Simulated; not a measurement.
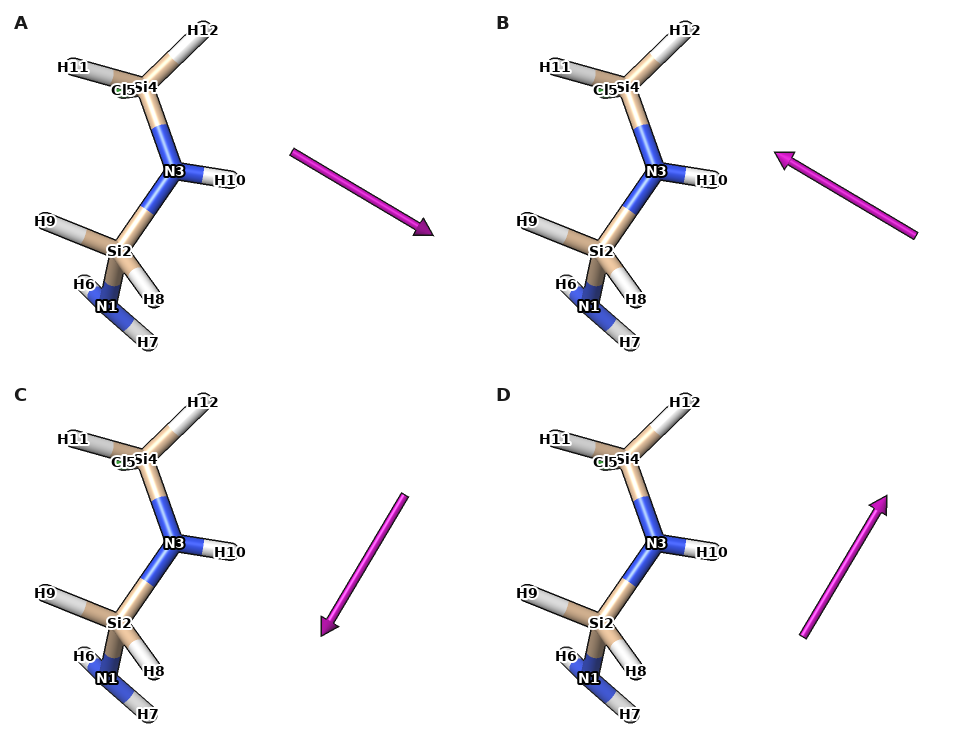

The same molecule four times, each with an arrow. The geometry was computed by an optimisation with PBE-D4/def2-SVP. No frequency run is at hand to confirm it as a minimum. Properties computed with RKS PBE-D4/def2-SVP.

Question: Which arrow points along the dipole moment, from the negative to the positive end?

Answer: A. The dipole moment is 1.88 D; it points from the side of H11 to the side of H7 (the outermost atoms at the two ends).

Cost: the run behind this (12 atoms in its input) took 30 s of wall time on 4 threads of Arm Neoverse V1. The host was shared, so the time is rough. The program was a development build.
